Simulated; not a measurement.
**Run report: HfNH₂Cl₃, molecular dynamics (part 1 of 3)**

System: HfNH₂Cl₃.
Method: RKS PBE0/def2-SVP.

It belongs to a series of runs on one base structure; here: dynamics from the last frame of an earlier run. Figures and captions count atoms from 1; the log counts them from 0 in places.

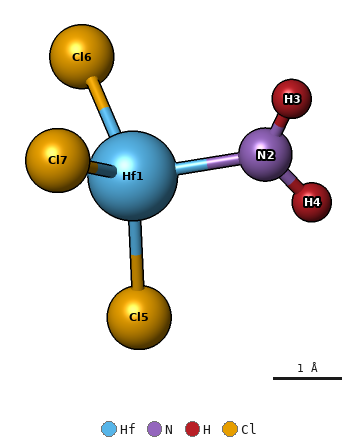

The input geometry (ball-and-stick view, seen at a tilt; atoms are numbered from 1 in the order of the input). Sticks mark near contacts. Bond lengths as drawn: Cl–Hf 2.30 to 2.36 Å, Hf–N 2.02 Å and H–N 1.01 to 1.05 Å.

### Input file
```yaml
crystal:
  periodic: [false, false, false]
  atoms:
    - { symbol: Hf, position_ang: [0.029086, -0.009505, -0.025349] }
    - { symbol: "N", position_ang: [0.125728, 0.019932, 1.988793] }
    - { symbol: H, position_ang: [-0.669595, 0.006449, 2.606405] }
    - { symbol: H, position_ang: [1.071061, 0.133236, 2.441151] }
    - { symbol: Cl, position_ang: [2.274014, -0.004606, -0.521414] }
    - { symbol: Cl, position_ang: [-1.23073, 1.876871, -0.667768] }
    - { symbol: Cl, position_ang: [-1.221345, -1.874603, -0.660786] }
basis:
  gaussian: { orbitals: def2-SVP }
hamiltonian:
  xc: pbe0
md:
  timestep: 0.25
  n_steps: 166
  ensemble: nvt_langevin
  temperature: 1000.0
  initial_velocities: maxwell_boltzmann
  seed: 776308
  friction: 0.02
```

Launch command:
```bash
dft run input.yaml --threads 4 --pin off --max-ram 5120MiB --backend cpu --events-out ev --progress --plain --runs-dir out
```

### Log
```
Engine: dft, x86_64-unknown-linux-gnu
Functional definition: PBE0
  parameter a = 0.25
  parameter kappa = 0.804
  parameter beta = 0.06672455060314922
  exchange = (1 - a)*pbe_x(kappa = kappa, mu = beta*pi^2/3) + a*exact_x
  correlation = pbe_c(beta = beta)
1126 factors; integrals over basis functions are off by at most 2.9e-4 eV
mean field evaluation 1: about -40370.9473 eV, gradient 5.7e1 eV
mean field evaluation 2: about -40338.4378 eV, gradient 1.2e2 eV
mean field evaluation 4: about -40377.6110 eV, gradient 5.7e0 eV
mean field evaluation 8: about -40377.7409 eV, gradient 2.7e-1 eV
mean field evaluation 16: about -40377.7411 eV, gradient 4.4e-5 eV
mean field -40377.74114289 eV, -1483.8546179852 hartree, gradient 4.4e-5 eV, S^2 0.000000; 0 other end points of the search recorded, 0 dependent functions left out
the calculation of the forces begins
reference -40377.74120083 eV, -1483.8546201145 hartree; 36, 36 occupied and 74, 74 virtual orbitals, 1126 factors
md step     0: t =     0.00 fs  T =   857.1 K  F+E_penalty+E_count = -40377.74114289 eV  E_kin = 0.775560 eV  (27 SCF iters)
these checks for a lower state are left out or cut short: starts, cluster_reference, orbital_swaps, neighbouring_geometries, increment
1126 factors; integrals over basis functions are off by at most 3.0e-4 eV
mean field -40377.74042065 eV, -1483.8545914434 hartree, gradient 1.5e-5 eV, S^2 0.000000; 0 other end points of the search recorded, 0 dependent functions left out
the calculation of the forces begins
reference -40377.74047859 eV, -1483.8545935725 hartree; 36, 36 occupied and 74, 74 virtual orbitals, 1126 factors
md step     1: t =     0.25 fs  T =   914.3 K  F+E_penalty+E_count = -40377.74042065 eV  E_kin = 0.827277 eV  (31 SCF iters)
[... from here on the SCF iterations and repeated set-up lines of each step are left out, up to the last step ...]
md step     2: t =     0.50 fs  T =   874.4 K  F+E_penalty+E_count = -40377.73849333 eV  E_kin = 0.791176 eV  (31 SCF iters)
md step     3: t =     0.75 fs  T =   911.8 K  F+E_penalty+E_count = -40377.73690414 eV  E_kin = 0.825028 eV  (32 SCF iters)
md step     4: t =     1.00 fs  T =   920.0 K  F+E_penalty+E_count = -40377.73629402 eV  E_kin = 0.832474 eV  (32 SCF iters)
md step     5: t =     1.25 fs  T =   854.0 K  F+E_penalty+E_count = -40377.73546508 eV  E_kin = 0.772707 eV  (34 SCF iters)
md step     6: t =     1.50 fs  T =   881.4 K  F+E_penalty+E_count = -40377.73383262 eV  E_kin = 0.797495 eV  (31 SCF iters)
md step     7: t =     1.75 fs  T =   890.2 K  F+E_penalty+E_count = -40377.73180603 eV  E_kin = 0.805512 eV  (33 SCF iters)
md step     8: t =     2.00 fs  T =   902.6 K  F+E_penalty+E_count = -40377.72963533 eV  E_kin = 0.816734 eV  (33 SCF iters)
md step     9: t =     2.25 fs  T =   912.8 K  F+E_penalty+E_count = -40377.72603983 eV  E_kin = 0.825909 eV  (33 SCF iters)
md step    10: t =     2.50 fs  T =   940.2 K  F+E_penalty+E_count = -40377.72048903 eV  E_kin = 0.850731 eV  (34 SCF iters)
md step    11: t =     2.75 fs  T =   925.0 K  F+E_penalty+E_count = -40377.71468504 eV  E_kin = 0.836934 eV  (34 SCF iters)
md step    12: t =     3.00 fs  T =   908.8 K  F+E_penalty+E_count = -40377.71022548 eV  E_kin = 0.822296 eV  (33 SCF iters)
md step    13: t =     3.25 fs  T =   978.6 K  F+E_penalty+E_count = -40377.70702164 eV  E_kin = 0.885427 eV  (32 SCF iters)
md step    14: t =     3.50 fs  T =  1034.1 K  F+E_penalty+E_count = -40377.70428282 eV  E_kin = 0.935689 eV  (33 SCF iters)
md step    15: t =     3.75 fs  T =  1104.5 K  F+E_penalty+E_count = -40377.70281397 eV  E_kin = 0.999416 eV  (32 SCF iters)
md step    16: t =     4.00 fs  T =  1139.0 K  F+E_penalty+E_count = -40377.70125849 eV  E_kin = 1.030617 eV  (29 SCF iters)
md step    17: t =     4.25 fs  T =  1139.2 K  F+E_penalty+E_count = -40377.69818098 eV  E_kin = 1.030737 eV  (32 SCF iters)
md step    18: t =     4.50 fs  T =  1198.4 K  F+E_penalty+E_count = -40377.69445058 eV  E_kin = 1.084368 eV  (33 SCF iters)
md step    19: t =     4.75 fs  T =  1154.5 K  F+E_penalty+E_count = -40377.69120252 eV  E_kin = 1.044649 eV  (32 SCF iters)
md step    20: t =     5.00 fs  T =  1098.7 K  F+E_penalty+E_count = -40377.68911946 eV  E_kin = 0.994164 eV  (32 SCF iters)
md step    21: t =     5.25 fs  T =  1108.8 K  F+E_penalty+E_count = -40377.68722571 eV  E_kin = 1.003307 eV  (31 SCF iters)
md step    22: t =     5.50 fs  T =  1141.3 K  F+E_penalty+E_count = -40377.68368284 eV  E_kin = 1.032656 eV  (31 SCF iters)
md step    23: t =     5.75 fs  T =  1171.4 K  F+E_penalty+E_count = -40377.67648469 eV  E_kin = 1.059897 eV  (33 SCF iters)
md step    24: t =     6.00 fs  T =  1122.4 K  F+E_penalty+E_count = -40377.66486130 eV  E_kin = 1.015548 eV  (31 SCF iters)
md step    25: t =     6.25 fs  T =  1065.8 K  F+E_penalty+E_count = -40377.65008781 eV  E_kin = 0.964333 eV  (31 SCF iters)
md step    26: t =     6.50 fs  T =  1103.7 K  F+E_penalty+E_count = -40377.63333989 eV  E_kin = 0.998661 eV  (31 SCF iters)
md step    27: t =     6.75 fs  T =  1040.3 K  F+E_penalty+E_count = -40377.61588907 eV  E_kin = 0.941245 eV  (32 SCF iters)
md step    28: t =     7.00 fs  T =   908.7 K  F+E_penalty+E_count = -40377.59909205 eV  E_kin = 0.822233 eV  (33 SCF iters)
md step    29: t =     7.25 fs  T =   872.9 K  F+E_penalty+E_count = -40377.58335051 eV  E_kin = 0.789788 eV  (34 SCF iters)
md step    30: t =     7.50 fs  T =   858.2 K  F+E_penalty+E_count = -40377.57009487 eV  E_kin = 0.776483 eV  (33 SCF iters)
md step    31: t =     7.75 fs  T =   788.6 K  F+E_penalty+E_count = -40377.55941183 eV  E_kin = 0.713573 eV  (33 SCF iters)
md step    32: t =     8.00 fs  T =   859.6 K  F+E_penalty+E_count = -40377.54918312 eV  E_kin = 0.777774 eV  (33 SCF iters)
md step    33: t =     8.25 fs  T =   847.0 K  F+E_penalty+E_count = -40377.53831356 eV  E_kin = 0.766407 eV  (33 SCF iters)
md step    34: t =     8.50 fs  T =   804.5 K  F+E_penalty+E_count = -40377.52682075 eV  E_kin = 0.727970 eV  (29 SCF iters)
md step    35: t =     8.75 fs  T =   787.7 K  F+E_penalty+E_count = -40377.51502884 eV  E_kin = 0.712704 eV  (33 SCF iters)
md step    36: t =     9.00 fs  T =   840.8 K  F+E_penalty+E_count = -40377.50296525 eV  E_kin = 0.760764 eV  (33 SCF iters)
md step    37: t =     9.25 fs  T =   816.6 K  F+E_penalty+E_count = -40377.49215419 eV  E_kin = 0.738876 eV  (33 SCF iters)
md step    38: t =     9.50 fs  T =   799.5 K  F+E_penalty+E_count = -40377.48185339 eV  E_kin = 0.723407 eV  (33 SCF iters)
md step    39: t =     9.75 fs  T =   763.6 K  F+E_penalty+E_count = -40377.46931023 eV  E_kin = 0.690889 eV  (32 SCF iters)
md step    40: t =    10.00 fs  T =   779.2 K  F+E_penalty+E_count = -40377.45515235 eV  E_kin = 0.705020 eV  (33 SCF iters)
md step    41: t =    10.25 fs  T =   796.3 K  F+E_penalty+E_count = -40377.44013290 eV  E_kin = 0.720523 eV  (33 SCF iters)
md step    42: t =    10.50 fs  T =   762.0 K  F+E_penalty+E_count = -40377.42423296 eV  E_kin = 0.689485 eV  (33 SCF iters)
md step    43: t =    10.75 fs  T =   720.2 K  F+E_penalty+E_count = -40377.40766113 eV  E_kin = 0.651689 eV  (33 SCF iters)
md step    44: t =    11.00 fs  T =   706.2 K  F+E_penalty+E_count = -40377.39057041 eV  E_kin = 0.638988 eV  (33 SCF iters)
md step    45: t =    11.25 fs  T =   690.0 K  F+E_penalty+E_count = -40377.37300819 eV  E_kin = 0.624351 eV  (34 SCF iters)
md step    46: t =    11.50 fs  T =   680.1 K  F+E_penalty+E_count = -40377.35462042 eV  E_kin = 0.615336 eV  (33 SCF iters)
md step    47: t =    11.75 fs  T =   690.2 K  F+E_penalty+E_count = -40377.33533148 eV  E_kin = 0.624502 eV  (33 SCF iters)
md step    48: t =    12.00 fs  T =   665.4 K  F+E_penalty+E_count = -40377.31521814 eV  E_kin = 0.602093 eV  (33 SCF iters)
md step    49: t =    12.25 fs  T =   672.6 K  F+E_penalty+E_count = -40377.29756134 eV  E_kin = 0.608598 eV  (33 SCF iters)
md step    50: t =    12.50 fs  T =   717.1 K  F+E_penalty+E_count = -40377.28347488 eV  E_kin = 0.648839 eV  (34 SCF iters)
md step    51: t =    12.75 fs  T =   638.0 K  F+E_penalty+E_count = -40377.27202918 eV  E_kin = 0.577252 eV  (34 SCF iters)
md step    52: t =    13.00 fs  T =   644.2 K  F+E_penalty+E_count = -40377.26423867 eV  E_kin = 0.582891 eV  (30 SCF iters)
md step    53: t =    13.25 fs  T =   592.4 K  F+E_penalty+E_count = -40377.26069004 eV  E_kin = 0.535978 eV  (33 SCF iters)
md step    54: t =    13.50 fs  T =   565.8 K  F+E_penalty+E_count = -40377.26164839 eV  E_kin = 0.511976 eV  (33 SCF iters)
md step    55: t =    13.75 fs  T =   532.2 K  F+E_penalty+E_count = -40377.26542575 eV  E_kin = 0.481562 eV  (33 SCF iters)
md step    56: t =    14.00 fs  T =   595.5 K  F+E_penalty+E_count = -40377.27144523 eV  E_kin = 0.538799 eV  (33 SCF iters)
md step    57: t =    14.25 fs  T =   640.4 K  F+E_penalty+E_count = -40377.28040920 eV  E_kin = 0.579474 eV  (33 SCF iters)
md step    58: t =    14.50 fs  T =   706.0 K  F+E_penalty+E_count = -40377.29100202 eV  E_kin = 0.638822 eV  (33 SCF iters)
md step    59: t =    14.75 fs  T =   737.9 K  F+E_penalty+E_count = -40377.30026316 eV  E_kin = 0.667707 eV  (33 SCF iters)
md step    60: t =    15.00 fs  T =   713.4 K  F+E_penalty+E_count = -40377.30621611 eV  E_kin = 0.645502 eV  (33 SCF iters)
md step    61: t =    15.25 fs  T =   795.7 K  F+E_penalty+E_count = -40377.30908141 eV  E_kin = 0.719926 eV  (33 SCF iters)
md step    62: t =    15.50 fs  T =   786.5 K  F+E_penalty+E_count = -40377.30925597 eV  E_kin = 0.711680 eV  (33 SCF iters)
md step    63: t =    15.75 fs  T =   816.1 K  F+E_penalty+E_count = -40377.30681288 eV  E_kin = 0.738390 eV  (34 SCF iters)
md step    64: t =    16.00 fs  T =   879.5 K  F+E_penalty+E_count = -40377.30197751 eV  E_kin = 0.795782 eV  (33 SCF iters)
md step    65: t =    16.25 fs  T =   892.0 K  F+E_penalty+E_count = -40377.29798704 eV  E_kin = 0.807142 eV  (34 SCF iters)
md step    66: t =    16.50 fs  T =   853.0 K  F+E_penalty+E_count = -40377.29526430 eV  E_kin = 0.771784 eV  (33 SCF iters)
md step    67: t =    16.75 fs  T =   806.7 K  F+E_penalty+E_count = -40377.29111732 eV  E_kin = 0.729939 eV  (33 SCF iters)
md step    68: t =    17.00 fs  T =   740.7 K  F+E_penalty+E_count = -40377.28594766 eV  E_kin = 0.670220 eV  (33 SCF iters)
md step    69: t =    17.25 fs  T =   751.6 K  F+E_penalty+E_count = -40377.28065003 eV  E_kin = 0.680028 eV  (33 SCF iters)
md step    70: t =    17.50 fs  T =   737.4 K  F+E_penalty+E_count = -40377.27457155 eV  E_kin = 0.667175 eV  (34 SCF iters)
md step    71: t =    17.75 fs  T =   731.4 K  F+E_penalty+E_count = -40377.26789011 eV  E_kin = 0.661766 eV  (30 SCF iters)
md step    72: t =    18.00 fs  T =   715.4 K  F+E_penalty+E_count = -40377.26104006 eV  E_kin = 0.647276 eV  (34 SCF iters)
md step    73: t =    18.25 fs  T =   750.6 K  F+E_penalty+E_count = -40377.25471989 eV  E_kin = 0.679175 eV  (34 SCF iters)
md step    74: t =    18.50 fs  T =   810.3 K  F+E_penalty+E_count = -40377.24972633 eV  E_kin = 0.733217 eV  (34 SCF iters)
md step    75: t =    18.75 fs  T =   851.3 K  F+E_penalty+E_count = -40377.24529049 eV  E_kin = 0.770237 eV  (34 SCF iters)
md step    76: t =    19.00 fs  T =   843.7 K  F+E_penalty+E_count = -40377.24227112 eV  E_kin = 0.763382 eV  (34 SCF iters)
md step    77: t =    19.25 fs  T =   810.0 K  F+E_penalty+E_count = -40377.24122145 eV  E_kin = 0.732944 eV  (34 SCF iters)
md step    78: t =    19.50 fs  T =   858.0 K  F+E_penalty+E_count = -40377.24061398 eV  E_kin = 0.776314 eV  (34 SCF iters)
md step    79: t =    19.75 fs  T =   872.3 K  F+E_penalty+E_count = -40377.23885186 eV  E_kin = 0.789302 eV  (34 SCF iters)
md step    80: t =    20.00 fs  T =   892.2 K  F+E_penalty+E_count = -40377.23536122 eV  E_kin = 0.807245 eV  (34 SCF iters)
md step    81: t =    20.25 fs  T =   895.4 K  F+E_penalty+E_count = -40377.23244838 eV  E_kin = 0.810144 eV  (34 SCF iters)
md step    82: t =    20.50 fs  T =   885.6 K  F+E_penalty+E_count = -40377.22882592 eV  E_kin = 0.801312 eV  (34 SCF iters)
md step    83: t =    20.75 fs  T =   918.1 K  F+E_penalty+E_count = -40377.22289600 eV  E_kin = 0.830758 eV  (34 SCF iters)
md step    84: t =    21.00 fs  T =   874.0 K  F+E_penalty+E_count = -40377.21597578 eV  E_kin = 0.790838 eV  (34 SCF iters)
md step    85: t =    21.25 fs  T =   892.7 K  F+E_penalty+E_count = -40377.20881098 eV  E_kin = 0.807759 eV  (34 SCF iters)
md step    86: t =    21.50 fs  T =   878.0 K  F+E_penalty+E_count = -40377.20133840 eV  E_kin = 0.794426 eV  (33 SCF iters)
md step    87: t =    21.75 fs  T =   839.5 K  F+E_penalty+E_count = -40377.19434975 eV  E_kin = 0.759630 eV  (34 SCF iters)
md step    88: t =    22.00 fs  T =   816.5 K  F+E_penalty+E_count = -40377.18774516 eV  E_kin = 0.738752 eV  (34 SCF iters)
md step    89: t =    22.25 fs  T =   834.6 K  F+E_penalty+E_count = -40377.18113198 eV  E_kin = 0.755199 eV  (30 SCF iters)
md step    90: t =    22.50 fs  T =   796.1 K  F+E_penalty+E_count = -40377.17547846 eV  E_kin = 0.720353 eV  (34 SCF iters)
md step    91: t =    22.75 fs  T =   748.4 K  F+E_penalty+E_count = -40377.17064082 eV  E_kin = 0.677197 eV  (34 SCF iters)
md step    92: t =    23.00 fs  T =   796.0 K  F+E_penalty+E_count = -40377.16782909 eV  E_kin = 0.720207 eV  (34 SCF iters)
md step    93: t =    23.25 fs  T =   806.5 K  F+E_penalty+E_count = -40377.16922748 eV  E_kin = 0.729767 eV  (34 SCF iters)
md step    94: t =    23.50 fs  T =   831.7 K  F+E_penalty+E_count = -40377.17304739 eV  E_kin = 0.752509 eV  (34 SCF iters)
md step    95: t =    23.75 fs  T =   870.6 K  F+E_penalty+E_count = -40377.17793383 eV  E_kin = 0.787722 eV  (33 SCF iters)
md step    96: t =    24.00 fs  T =   898.6 K  F+E_penalty+E_count = -40377.18375520 eV  E_kin = 0.813099 eV  (33 SCF iters)
md step    97: t =    24.25 fs  T =   958.9 K  F+E_penalty+E_count = -40377.19012423 eV  E_kin = 0.867656 eV  (33 SCF iters)
md step    98: t =    24.50 fs  T =  1038.0 K  F+E_penalty+E_count = -40377.19798056 eV  E_kin = 0.939211 eV  (33 SCF iters)
md step    99: t =    24.75 fs  T =  1040.2 K  F+E_penalty+E_count = -40377.20844779 eV  E_kin = 0.941220 eV  (33 SCF iters)
md step   100: t =    25.00 fs  T =  1049.0 K  F+E_penalty+E_count = -40377.22170795 eV  E_kin = 0.949155 eV  (33 SCF iters)
md step   101: t =    25.25 fs  T =  1065.5 K  F+E_penalty+E_count = -40377.23691796 eV  E_kin = 0.964081 eV  (33 SCF iters)
md step   102: t =    25.50 fs  T =  1050.7 K  F+E_penalty+E_count = -40377.25226517 eV  E_kin = 0.950736 eV  (33 SCF iters)
md step   103: t =    25.75 fs  T =  1052.5 K  F+E_penalty+E_count = -40377.26757820 eV  E_kin = 0.952365 eV  (32 SCF iters)
md step   104: t =    26.00 fs  T =  1081.6 K  F+E_penalty+E_count = -40377.28384815 eV  E_kin = 0.978640 eV  (31 SCF iters)
md step   105: t =    26.25 fs  T =  1140.9 K  F+E_penalty+E_count = -40377.30212903 eV  E_kin = 1.032348 eV  (32 SCF iters)
md step   106: t =    26.50 fs  T =  1174.4 K  F+E_penalty+E_count = -40377.32142622 eV  E_kin = 1.062615 eV  (32 SCF iters)
md step   107: t =    26.75 fs  T =  1241.7 K  F+E_penalty+E_count = -40377.34082735 eV  E_kin = 1.123510 eV  (32 SCF iters)
md step   108: t =    27.00 fs  T =  1302.0 K  F+E_penalty+E_count = -40377.36000716 eV  E_kin = 1.178078 eV  (29 SCF iters)
md step   109: t =    27.25 fs  T =  1280.1 K  F+E_penalty+E_count = -40377.37811266 eV  E_kin = 1.158261 eV  (32 SCF iters)
md step   110: t =    27.50 fs  T =  1248.7 K  F+E_penalty+E_count = -40377.39442050 eV  E_kin = 1.129891 eV  (33 SCF iters)
md step   111: t =    27.75 fs  T =  1238.4 K  F+E_penalty+E_count = -40377.40838243 eV  E_kin = 1.120509 eV  (33 SCF iters)
md step   112: t =    28.00 fs  T =  1318.3 K  F+E_penalty+E_count = -40377.42080128 eV  E_kin = 1.192840 eV  (33 SCF iters)
md step   113: t =    28.25 fs  T =  1337.5 K  F+E_penalty+E_count = -40377.43259392 eV  E_kin = 1.210190 eV  (32 SCF iters)
md step   114: t =    28.50 fs  T =  1309.1 K  F+E_penalty+E_count = -40377.44373647 eV  E_kin = 1.184472 eV  (31 SCF iters)
md step   115: t =    28.75 fs  T =  1313.1 K  F+E_penalty+E_count = -40377.45347807 eV  E_kin = 1.188092 eV  (32 SCF iters)
md step   116: t =    29.00 fs  T =  1272.7 K  F+E_penalty+E_count = -40377.46062836 eV  E_kin = 1.151595 eV  (33 SCF iters)
md step   117: t =    29.25 fs  T =  1286.8 K  F+E_penalty+E_count = -40377.46473677 eV  E_kin = 1.164357 eV  (33 SCF iters)
md step   118: t =    29.50 fs  T =  1310.7 K  F+E_penalty+E_count = -40377.46573831 eV  E_kin = 1.185939 eV  (32 SCF iters)
md step   119: t =    29.75 fs  T =  1325.1 K  F+E_penalty+E_count = -40377.46305841 eV  E_kin = 1.198991 eV  (32 SCF iters)
md step   120: t =    30.00 fs  T =  1442.2 K  F+E_penalty+E_count = -40377.45788519 eV  E_kin = 1.304970 eV  (31 SCF iters)
md step   121: t =    30.25 fs  T =  1367.0 K  F+E_penalty+E_count = -40377.45276119 eV  E_kin = 1.236880 eV  (32 SCF iters)
md step   122: t =    30.50 fs  T =  1316.4 K  F+E_penalty+E_count = -40377.44935242 eV  E_kin = 1.191140 eV  (32 SCF iters)
md step   123: t =    30.75 fs  T =  1283.5 K  F+E_penalty+E_count = -40377.44844684 eV  E_kin = 1.161298 eV  (32 SCF iters)
md step   124: t =    31.00 fs  T =  1269.8 K  F+E_penalty+E_count = -40377.44729855 eV  E_kin = 1.148951 eV  (32 SCF iters)
md step   125: t =    31.25 fs  T =  1310.9 K  F+E_penalty+E_count = -40377.44522498 eV  E_kin = 1.186164 eV  (32 SCF iters)
md step   126: t =    31.50 fs  T =  1337.7 K  F+E_penalty+E_count = -40377.44430792 eV  E_kin = 1.210388 eV  (29 SCF iters)
md step   127: t =    31.75 fs  T =  1445.0 K  F+E_penalty+E_count = -40377.44484954 eV  E_kin = 1.307423 eV  (33 SCF iters)
md step   128: t =    32.00 fs  T =  1431.6 K  F+E_penalty+E_count = -40377.44448669 eV  E_kin = 1.295345 eV  (33 SCF iters)
md step   129: t =    32.25 fs  T =  1539.7 K  F+E_penalty+E_count = -40377.44201422 eV  E_kin = 1.393144 eV  (33 SCF iters)
md step   130: t =    32.50 fs  T =  1576.8 K  F+E_penalty+E_count = -40377.43840434 eV  E_kin = 1.426720 eV  (33 SCF iters)
md step   131: t =    32.75 fs  T =  1624.6 K  F+E_penalty+E_count = -40377.43315404 eV  E_kin = 1.469942 eV  (33 SCF iters)
md step   132: t =    33.00 fs  T =  1668.1 K  F+E_penalty+E_count = -40377.42592449 eV  E_kin = 1.509318 eV  (33 SCF iters)
md step   133: t =    33.25 fs  T =  1623.2 K  F+E_penalty+E_count = -40377.41700810 eV  E_kin = 1.468701 eV  (33 SCF iters)
md step   134: t =    33.50 fs  T =  1555.7 K  F+E_penalty+E_count = -40377.40589208 eV  E_kin = 1.407615 eV  (33 SCF iters)
md step   135: t =    33.75 fs  T =  1536.3 K  F+E_penalty+E_count = -40377.39453672 eV  E_kin = 1.390058 eV  (33 SCF iters)
md step   136: t =    34.00 fs  T =  1696.6 K  F+E_penalty+E_count = -40377.38461793 eV  E_kin = 1.535148 eV  (33 SCF iters)
md step   137: t =    34.25 fs  T =  1707.4 K  F+E_penalty+E_count = -40377.37515973 eV  E_kin = 1.544904 eV  (33 SCF iters)
md step   138: t =    34.50 fs  T =  1689.4 K  F+E_penalty+E_count = -40377.36873201 eV  E_kin = 1.528579 eV  (33 SCF iters)
md step   139: t =    34.75 fs  T =  1700.4 K  F+E_penalty+E_count = -40377.36839081 eV  E_kin = 1.538530 eV  (33 SCF iters)
md step   140: t =    35.00 fs  T =  1762.1 K  F+E_penalty+E_count = -40377.37295837 eV  E_kin = 1.594371 eV  (33 SCF iters)
md step   141: t =    35.25 fs  T =  1837.5 K  F+E_penalty+E_count = -40377.38010877 eV  E_kin = 1.662631 eV  (32 SCF iters)
md step   142: t =    35.50 fs  T =  1815.3 K  F+E_penalty+E_count = -40377.39015305 eV  E_kin = 1.642564 eV  (32 SCF iters)
md step   143: t =    35.75 fs  T =  1770.5 K  F+E_penalty+E_count = -40377.40263325 eV  E_kin = 1.602018 eV  (33 SCF iters)
md step   144: t =    36.00 fs  T =  1765.6 K  F+E_penalty+E_count = -40377.41668780 eV  E_kin = 1.597556 eV  (29 SCF iters)
md step   145: t =    36.25 fs  T =  1816.4 K  F+E_penalty+E_count = -40377.43148964 eV  E_kin = 1.643559 eV  (33 SCF iters)
md step   146: t =    36.50 fs  T =  1767.9 K  F+E_penalty+E_count = -40377.44609754 eV  E_kin = 1.599645 eV  (33 SCF iters)
md step   147: t =    36.75 fs  T =  1747.8 K  F+E_penalty+E_count = -40377.45935250 eV  E_kin = 1.581439 eV  (33 SCF iters)
md step   148: t =    37.00 fs  T =  1735.5 K  F+E_penalty+E_count = -40377.46917324 eV  E_kin = 1.570326 eV  (33 SCF iters)
md step   149: t =    37.25 fs  T =  1908.0 K  F+E_penalty+E_count = -40377.47519541 eV  E_kin = 1.726389 eV  (33 SCF iters)
md step   150: t =    37.50 fs  T =  1925.5 K  F+E_penalty+E_count = -40377.47767629 eV  E_kin = 1.742229 eV  (33 SCF iters)
md step   151: t =    37.75 fs  T =  1928.0 K  F+E_penalty+E_count = -40377.47614206 eV  E_kin = 1.744468 eV  (33 SCF iters)
```

Time and hardware: a run of the PBE0/def2-SVP dynamics calculation behind this (7 atoms in its input) took 5.6 min (wall time) on 4 threads of Arm Neoverse V1, with a peak memory of 0.27 GiB. The host was shared, so the time is rough. The program was a development build.
